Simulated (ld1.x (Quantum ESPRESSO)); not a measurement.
# Pseudopotential generation for Hg

- system: mercury (Hg, Z = 80), core [Xe] 4f14, reference valence 5d10 6s2 6p0, valence charge 12.
- method: ultrasoft potential, LDA (PZ), scalar-relativistic, made with ld1.x (Quantum ESPRESSO) 7.5

The input:
```
 &input
   title='Hg', zed=80., rel=1, dft='PZ', iswitch=3,
   config='[Xe] 4f14 5d10 6s2 6p0',
   nld=3, rlderiv=3.65, eminld=-3.0, emaxld=5.0, deld=0.02
 /
 &inputp
   pseudotype=3, tm=.true., lloc=-1, rcloc=1.50,
   nlcc=.true., new_core_ps=.true.,
   which_augfun='PSQ', rmatch_augfun_nc=.true.,
   file_pseudopw='Hg.UPF', file_wfcaegen='ae.wfc', file_wfcncgen='nc.wfc', file_beta='beta', file_chi='chi', file_wfcusgen='us.wfc'
 /
6
6S  1  0   2.00   0.00  2.10  2.65  0.0
6S  1  0   0.00   4.05  2.10  2.65  0.0
6P  2  1   0.00   0.00  2.90  3.35  0.0
6P  2  1   0.00   1.40  2.90  3.35  0.0
5D  3  2  10.00   0.00  1.25  1.70  0.0
5D  3  2   0.00   2.95  1.25  1.70  0.0
 &test
   configts(1)='5d10 6s2 6p0'
 /
```

Hardware: 1 CPU thread, shared host.

Launched with:
```bash
ld1.x < Hg.in > Hg.out
```

Log:
```
     Program LD1 v.7.5
     --------------------------- All-electron run ----------------------------

     Hg
     scalar relativistic calculation

     atomic number is 80.00
     dft =PZ   lsd =0 sic =0 latt =0  beta=0.20 tr2=1.0E-14
     Exchange-correlation= PZ
                           (   1   1   0   0   0   0   0)
     mesh =1279 r(mesh) =  98.78773 a.u. xmin = -7.00 dx = 0.01250
     1 Ry =  13.60569312 eV, c = 137.03599908

     n l     nl                  e(Ry)          e(Ha)          e(eV)
     1 0     1S 1( 2.00)     -6109.3438     -3054.6719    -83121.8573
     2 0     2S 1( 2.00)     -1082.8652      -541.4326    -14733.1314
     2 1     2P 1( 6.00)      -934.0141      -467.0071    -12707.9094
     3 0     3S 1( 2.00)      -256.9428      -128.4714     -3495.8843
     3 1     3P 1( 6.00)      -213.9500      -106.9750     -2910.9376
     4 0     4S 1( 2.00)       -56.4439       -28.2220      -767.9587
     4 1     4P 1( 6.00)       -42.3466       -21.1733      -576.1554
     3 2     3D 1(10.00)      -168.6784       -84.3392     -2294.9862
     5 0     5S 1( 2.00)        -8.7140        -4.3570      -118.5599
     5 1     5P 1( 6.00)        -4.9068        -2.4534       -66.7598
     4 2     4D 1(10.00)       -25.6285       -12.8142      -348.6934
     4 3     4F 1(14.00)        -7.0805        -3.5402       -96.3346
     5 2     5D 1(10.00)        -0.7400        -0.3700       -10.0683
     6 0     6S 1( 2.00)        -0.5244        -0.2622        -7.1347
     6 1     6P 1( 0.00)        -0.0874        -0.0437        -1.1886

     final scf error:  4.6E-16 reached in  36 iterations

     Etot =  -39223.963748 Ry,  -19611.981874 Ha, -533669.213822 eV

     Ekin =   44033.292730 Ry,   22016.646365 Ha,  599103.468075 eV
     Encl =  -97747.049820 Ry,  -48873.524910 Ha,-1329916.363534 eV
     Eh   =   15209.031569 Ry,    7604.515785 Ha,  206929.416231 eV
     Exc  =    -719.238227 Ry,    -359.619113 Ha,   -9785.734594 eV

     normalization and overlap integrals

     s(1S/1S) =  1.000000  <r> =   0.0166  <r2> =    0.0004  r(max) =   0.0102
     s(2S/2S) =  1.000000  <r> =   0.0700  <r2> =    0.0058  r(max) =   0.0589
     s(2P/2P) =  1.000000  <r> =   0.0633  <r2> =    0.0049  r(max) =   0.0488
     s(3S/3S) =  1.000000  <r> =   0.1808  <r2> =    0.0374  r(max) =   0.1662
     s(3P/3P) =  1.000000  <r> =   0.1822  <r2> =    0.0385  r(max) =   0.1662
     s(4S/4S) =  1.000000  <r> =   0.3994  <r2> =    0.1801  r(max) =   0.3746
     s(4P/4P) =  1.000000  <r> =   0.4258  <r2> =    0.2060  r(max) =   0.3938
     s(3D/3D) =  1.000000  <r> =   0.1651  <r2> =    0.0319  r(max) =   0.1361
     s(5S/5S) =  1.000000  <r> =   0.9003  <r2> =    0.9094  r(max) =   0.8232
     s(5P/5P) =  1.000000  <r> =   1.0386  <r2> =    1.2205  r(max) =   0.9212
     s(4D/4D) =  1.000000  <r> =   0.4492  <r2> =    0.2331  r(max) =   0.4037
     s(4F/4F) =  1.000000  <r> =   0.4826  <r2> =    0.2811  r(max) =   0.3653
     s(5D/5D) =  1.000000  <r> =   1.5015  <r2> =    2.6971  r(max) =   1.1682
     s(6S/6S) =  1.000000  <r> =   2.6781  <r2> =    8.2407  r(max) =   2.2100
     s(6P/6P) =  1.000000  <r> =   4.3563  <r2> =   22.8163  r(max) =   3.2559

     ------------------------ End of All-electron run ------------------------

     --------------------- Generating US pseudopotential ---------------------

      Generating local potential from pseudized AE potential:
      Matching radius rcloc =   1.5000

      Local pseudo, rcloc= 1.481 Estimated cut-off energy=    11.63 Ry

      Computing core charge for nlcc:

       r > 0.98 : true rho core
      Core charge pseudized with two Bessel functions
      Integrated core pseudo-charge :  19.72
      Wfc-us  6S rcutus= 2.633  Estimated cut-off energy=     6.80 Ry
      Wfc-us  6S rcutus= 2.633  Estimated cut-off energy=    16.59 Ry
      Wfc-us  6P rcutus= 3.380  Estimated cut-off energy=     6.58 Ry
      Wfc-us  6P rcutus= 3.380  Estimated cut-off energy=    11.99 Ry
      Wfc-us  5D rcutus= 1.721  Estimated cut-off energy=    39.22 Ry
      Wfc-us  5D rcutus= 1.721  Estimated cut-off energy=    67.07 Ry

     Q pseudized with Bessel functions
     Expected ecutrho=     259.0432 due to l1=  2   l2=  2

 %%%%%%%%%%%%%%%%%%%%%%%%%%%%%%%%%%%%%%%%%%%%%%%%%%%%%%%%%%%%%%%%%%%%%%%%%%%%%%
     Error in routine chargeps (1):
     negative rho
 %%%%%%%%%%%%%%%%%%%%%%%%%%%%%%%%%%%%%%%%%%%%%%%%%%%%%%%%%%%%%%%%%%%%%%%%%%%%%%

     stopping ...
```

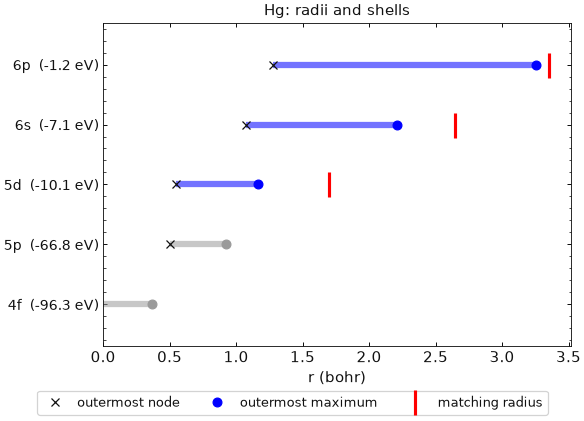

*Outer shells of the all-electron reference atom: each bar runs from the outermost node (or the nucleus) to the outermost maximum of u(r); the tick is the radius chosen for the pseudo-wave. Shells without a tick have no pseudo-wave of their own. Levels, nodes and maxima are from ld1.x, scalar-relativistic.*

- Radii against the shells: 5d: 1.70 bohr, outside the maximum; 6s: 2.65 bohr, outside the maximum; 6p: 3.35 bohr, outside the maximum.

What the run reported:

- outcome: ended with an error
- wall time: 0.71 s

What went wrong:

The generator stopped with the message “chargeps: negative rho”. In words: the spherical valence density built from the smooth waves and the augmentation charge turned negative at some radius.
